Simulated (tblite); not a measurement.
# Property calculation, with input and output: GeBAsH$_{5}$O

The run: property calculation of GeBAsH$_{5}$O, multiplicity 2, SMILES [GeH3][O]B[AsH]. Method and program: GFN2-xTB, R-SCC (tblite 0.8.0).

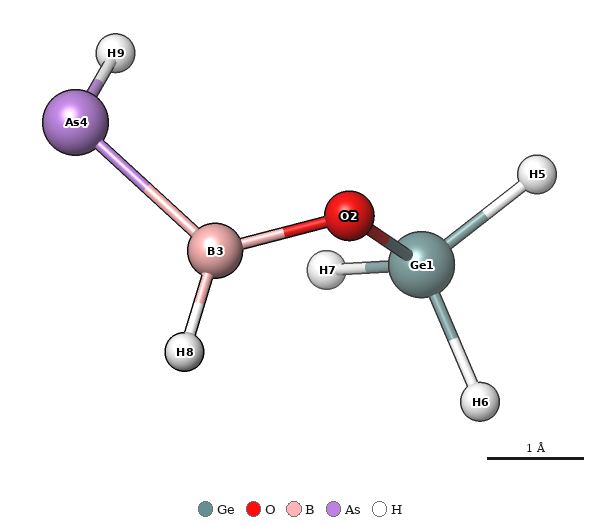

The input geometry (ball-and-stick view, seen at a tilt; atoms are numbered from 1 in the order of the input). Sticks mark near contacts.

## Input file (run.py)
```python
import json
import numpy as np
from tblite.interface import Calculator
from rdkit import Chem
from rdkit.Chem import AllChem

m = Chem.AddHs(Chem.MolFromSmiles('[GeH3][O]B[AsH]'))
AllChem.EmbedMolecule(m, randomSeed=5966)
AllChem.MMFFOptimizeMolecule(m, maxIters=200)
symbols = [a.GetSymbol() for a in m.GetAtoms()]
numbers = np.array([a.GetAtomicNum() for a in m.GetAtoms()])
positions = m.GetConformer().GetPositions() / 0.529177210903

calculator = Calculator("GFN2-xTB", numbers, positions, charge=0, uhf=1)
calculator.add("bond-orders")
calculator.add("molecular-multipoles")
result = calculator.singlepoint()

thr = 0.2
print(f"Total energy: {result.get('energy') * 627.5095:.8f} kcal/mol")
eps = np.atleast_2d(result.get("orbital-energies")) * 27.211386
occ = np.atleast_2d(result.get("orbital-occupations"))
filled = occ.sum(axis=0) if eps.shape[0] == 1 else occ[0]
homo = np.nonzero(filled > 0.5)[0].max()
print(f"HOMO {eps[0, homo]:.4f} eV")
if homo + 1 < eps.shape[1]:
    print(f"LUMO {eps[0, homo + 1]:.4f} eV, gap {eps[0, homo + 1] - eps[0, homo]:.4f} eV")
mu = result.get("dipole") * 2.541746
print(f"|mu|: {np.linalg.norm(mu):.4f} D, components " + " ".join(f"{c:.4f}" for c in mu))
q = result.get("charges")
print("atom     charge    atomic energy/Eh")
for i, (s, e) in enumerate(zip(symbols, result.get("energies"))):
    print(f"{s:<2}{i + 1:<3} {q[i]:9.4f} {e:14.6f}")
bo = result.get("bond-orders")
bo = bo[..., 0] if bo.ndim == 3 else bo
print("Bond orders above {}:".format(thr))
for i in range(len(symbols)):
    for k in range(i):
        if bo[i, k] > thr:
            print(f"  {symbols[k]}{k + 1}-{symbols[i]}{i + 1}  {bo[i, k]:.3f}")
print("traceless quadrupole (xx xy yy xz yz zz, e bohr^2):", np.round(result.get("quadrupole"), 4))
out = {k: np.asarray(result.get(k)).tolist() for k in ("energy", "gradient", "charges", "dipole", "orbital-energies", "orbital-occupations", "bond-orders", "energies", "quadrupole")}
out.update(symbols=symbols, positions=(positions * 0.529177210903).tolist())
json.dump(out, open("results.json", "w"))
```

Launched with:
```bash
python run.py
```

## Output
```
[18:07:18] UFFTYPER: Unrecognized charge state for atom: 3
------------------------------------------------------------
  cycle        total energy    energy error   density error
------------------------------------------------------------
      1     -11.93984077481  -1.1979348E+01   4.4668577E-01
      2     -11.97434638389  -3.4505609E-02   2.9097348E-01
      3     -11.99581170082  -2.1465317E-02   1.6749602E-01
      4     -12.12030690859  -1.2449521E-01   1.2505937E-01
      5     -12.12210665295  -1.7997444E-03   1.0150278E-01
      6     -12.11895067991   3.1559730E-03   7.0164666E-02
      7     -12.12784706144  -8.8963815E-03   2.4154755E-02
      8     -12.12830035181  -4.5329037E-04   6.4538740E-03
      9     -12.12832860729  -2.8255480E-05   2.5808932E-03
     10     -12.12833639062  -7.7833266E-06   1.0019282E-03
     11     -12.12833646727  -7.6651466E-08   5.3551335E-04
     12     -12.12833677004  -3.0276551E-07   8.6824711E-05
     13     -12.12833678234  -1.2304030E-08   2.6752925E-05
     14     -12.12833678464  -2.2961864E-09   9.3698477E-06
------------------------------------------------------------

 total:                                   0.004 sec
Total energy: -7610.64655156 kcal/mol
HOMO -9.0271 eV
LUMO -6.5890 eV, gap 2.4382 eV
|mu|: 1.0724 D, components 0.8457 0.1991 -0.6285
atom     charge    atomic energy/Eh
Ge1      0.2341      -2.069761
O 2     -0.3943      -4.090511
B 3      0.3160      -1.218158
As4      0.0745      -2.344374
H 5     -0.0151      -0.467138
H 6     -0.0343      -0.473392
H 7     -0.0282      -0.472545
H 8     -0.1215      -0.520576
H 9     -0.0311      -0.471881
Bond orders above 0.2:
  Ge1-B3  0.810
  Ge1-As4  0.816
  O2-H7  0.216
traceless quadrupole (xx xy yy xz yz zz, e bohr^2): [-6.6861  1.4438  3.184  -2.211   1.0788  3.5021]
```

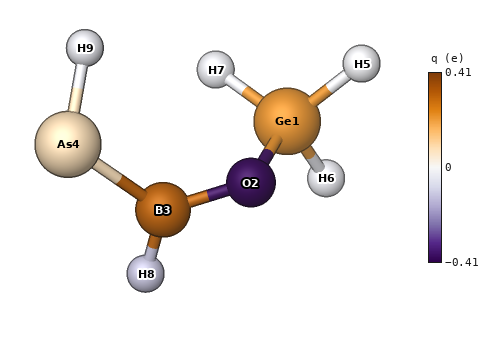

Mulliken charges, as the colour of each atom (ball-and-stick view, seen at a tilt; atoms are numbered from 1 in the order of the input). By element: Ge +0.23, O −0.39, B +0.32, As +0.07 and H −0.12 to −0.02 e.

## Summary

```json
{"quantity": "outcome", "value": "converged"}
{"quantity": "total energy", "value": "−12.128337 hartree"}
{"quantity": "basis functions", "value": "31"}
{"quantity": "largest force", "value": "2.339 eV/Å"}
{"quantity": "dipole moment", "value": "1.07 D"}
{"quantity": "hardware", "value": "1 thread of AMD EPYC (Zen 5), 192 GiB of memory available, shared host"}
{"quantity": "peak memory", "value": "0.11 GiB"}
```

## Notes

Also noted for this run: no spin polarisation.

Timing: the tblite run behind this (9 atoms in its input) took 0.22 s of wall time on one thread of AMD EPYC 9R45 (Zen 5). The machine was shared with other jobs, which can slow a run.
